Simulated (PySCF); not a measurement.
# One shape, several levels: OCS (carbonyl sulfide)

Wanted: a comparison of 6 runs (HF/3-21G, B3LYP/6-31G*, B2PLYP/def2-TZVP, CAM-B3LYP/def2-TZVP, M06-L/def2-TZVP, SCS-MP2/def2-TZVP) of OCS (carbonyl sulfide). The job is set up through a Python script.

The results are computed with PySCF 2.14.0.

1 further run of the same task is left out (set aside as unsound or not needed).

### 1 The structure to begin with

The species is OCS (3 atoms), meant as a singlet with charge 0. SMILES: `O=C=S`. The coordinates come from a PBE0-D4/def2-TZVP relaxation.

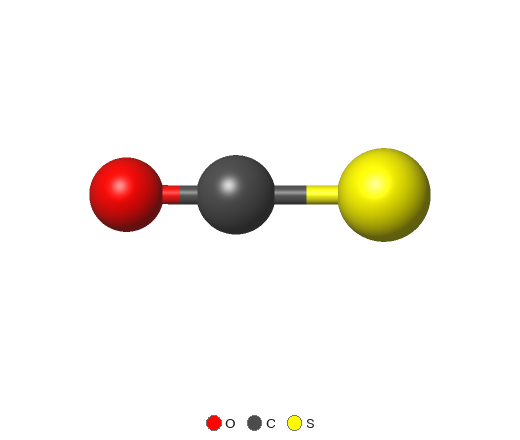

The structure, seen from a chosen angle (oxygen red, carbon dark grey, sulfur yellow).

### 2 The energy at HF/3-21G (run 1)

calc.py

```python
from pyscf import gto, scf

mol = gto.Mole()
mol.atom = '''
O    0.921990   0.684410   0.582150
C    0.096740   0.071800   0.061080
S   -1.018720  -0.756210  -0.643230
'''
mol.basis = '3-21g'
mol.charge = 0
mol.verbose = 3
mol.max_memory = 1860
mol.build()

myscf = scf.RHF(mol)
myscf.conv_tol = 1e-10
myscf.kernel()
if not myscf.converged:
    myscf = myscf.newton().run(myscf.mo_coeff, myscf.mo_occ)

e_final = myscf.e_tot
print('Final energy', e_final)
```

Started as:

```sh
$ OMP_NUM_THREADS=1 python calc.py
```

What it wrote:

```text
converged SCF energy = -507.663655793879
Final energy -507.6636557938787
```

Run time: 0.59 s. Hardware: 1 thread of Arm Neoverse V2, shared host; peak memory 0.099 GiB.

### 3 A single-point energy at B3LYP/6-31G(d) (spherical functions) (run 2)

geometry.xyz

```xyz
3

O      0.921990     0.684410     0.582150
C      0.096740     0.071800     0.061080
S     -1.018720    -0.756210    -0.643230
```

input.py

```python
# O=C=S
from pyscf import gto, dft

system = gto.Mole()
system.atom = 'geometry.xyz'
system.verbose = 4
system.basis = '6-31g*'
system.max_memory = 1860
system.build()

calc0 = dft.RKS(system)
calc0.xc = 'b3lyp'
calc0.conv_tol = 1e-10
calc0.grids.level = 5
calc0.kernel()
if not calc0.converged:
    calc0 = calc0.newton().run(calc0.mo_coeff, calc0.mo_occ)

etot = calc0.e_tot
print('E(%s) = %.9f' % ('B3LYP', etot))
```

Started as:

```sh
$ OMP_NUM_THREADS=1 python input.py
```

What it wrote:

```text
PySCF version 2.14.0

[... 71 lines left out ...]
converged SCF energy = -511.530006836889
E(B3LYP) = -511.530006837
```

Wall time 4.2 s (1 thread of Arm Neoverse V2, shared host); peak memory 0.26 GiB.

### 4 A single-point energy at B2PLYP/def2-TZVP (run 3)

calc.py

```python
# O=C=S
from pyscf import gto, dft, mp

mol = gto.M(
    atom=[
    ('O', (0.921990, 0.684410, 0.582150)),
    ('C', (0.096740, 0.071800, 0.061080)),
    ('S', (-1.018720, -0.756210, -0.643230)),
],
    max_memory=1860,
    spin=0,
    basis='def2-tzvp',
    charge=0,
    verbose=3,
)

mf = dft.RKS(mol, xc='0.53*HF + 0.47*B88, 0.73*LYP')
mf.conv_tol = 1e-10
mf.grids.level = 5
mf.kernel()
if not mf.converged:
    mf = mf.newton().run(mf.mo_coeff, mf.mo_occ)

pt = mp.MP2(mf, frozen=7).run()
e_tot = mf.e_tot + 0.27 * pt.e_corr
print('PT2 part  %.8f' % (0.27 * pt.e_corr))
print(f'total energy: {e_tot:.8f} hartree')
```

Started as:

```sh
$ OMP_NUM_THREADS=1 python calc.py
```

What it wrote:

```text
converged SCF energy = -511.219968297356
E(RMP2) = -511.89479167142  E_corr = -0.674823374063555
E(SCS-RMP2) = -511.872135608388  E_corr = -0.652167311032098
PT2 part  -0.18220231
total energy: -511.40217061 hartree
```

Run time: 10 s. Hardware: 1 thread of Arm Neoverse V2, shared host; peak memory 0.48 GiB.

Runs 4 to 5 aren't shown in full; the table further down has their settings and results.

### 5 A single-point energy at SCS-MP2/def2-TZVP (run 6)

geometry.xyz is that of step 3.

calc.py

```python
from pyscf import gto, mp

molecule = gto.M(
    atom='geometry.xyz',
    basis='def2-tzvp',
    max_memory=1860,
    verbose=3,
)

mf = molecule.RHF()
mf.conv_tol = 1e-10
mf.kernel()
if not mf.converged:
    mf = mf.newton().run(mf.mo_coeff, mf.mo_occ)

pt = mp.MP2(mf, frozen=7).run()
e_final = mf.e_tot + 1.2 * pt.e_corr_os + pt.e_corr_ss / 3
print(f'total energy: {e_final:.8f} hartree')
```

Started as:

```sh
$ OMP_NUM_THREADS=1 python calc.py
```

What it wrote:

```text
converged SCF energy = -510.340220272474
E(RMP2) = -510.880965798959  E_corr = -0.540745526484927
E(SCS-RMP2) = -510.864758677568  E_corr = -0.524538405093258
total energy: -510.86475868 hartree
```

It took 2.2 s on 1 thread of Arm Neoverse V2, shared host; peak memory 0.23 GiB.

### 6 The series

| run | level | integration grid | frozen core orbitals | energy (Eh) | dipole moment (D) of the reference | HOMO energy (eV) | LUMO energy (eV) | wall time |
| --- | --- | --- | --- | --- | --- | --- | --- | --- |
| 1 | HF/3-21G | – | – | -507.663656 | 0.07 | -11.35 | 3.35 | 0.59 s |
| 2 | B3LYP/6-31G* (spherical functions) | 5 | – | -511.530007 | 0.40 | -8.29 | -0.76 | 4.2 s |
| 3 | B2PLYP/def2-TZVP | 5 | 7 | -511.402171 | 0.75 | -9.66 | 0.64 | 10 s |
| 4 | CAM-B3LYP/def2-TZVP | 5 | – | -511.566338 | 0.73 | -9.94 | 0.34 | 15 s |
| 5 | M06-L/def2-TZVP | 5 | – | -511.590441 | 0.61 | -7.62 | -1.45 | 19 s |
| 6 | SCS-MP2/def2-TZVP | – | 7 | -510.864759 | 0.73 | -11.43 | 3.11 | 2.2 s |

### 7 Summary of results

| quantity | value |
| --- | --- |
| run 6: total energy | -510.86476 Eh |
| run 6: dipole moment (Hartree–Fock density) | 0.73 D |
| run 6: HOMO energy (Hartree–Fock orbitals) | -11.43 eV |
| run 6: LUMO energy (Hartree–Fock orbitals) | 3.11 eV |
| run 6: HOMO–LUMO gap (Hartree–Fock orbitals) | 14.54 eV |
| run 6: correlation energy (7 core orbitals frozen) | -524.5 mEh |

In words: Over runs 1, 2, 3, 4, 5 the dipole moment (its size) runs from 0.07 D (HF/3-21G) to 0.75 D (B2PLYP/def2-TZVP). The two ends differ in method and basis. The two dipoles point in opposite directions. A double hybrid's value is that of its SCF part. Over runs 1, 2, 3, 4, 5 the HOMO–LUMO gap runs from 6.17 eV (M06-L/def2-TZVP) to 14.70 eV (HF/3-21G). Totals of different functionals can't be ranked against each other. All runs together took 51 s, the longest 19 s.
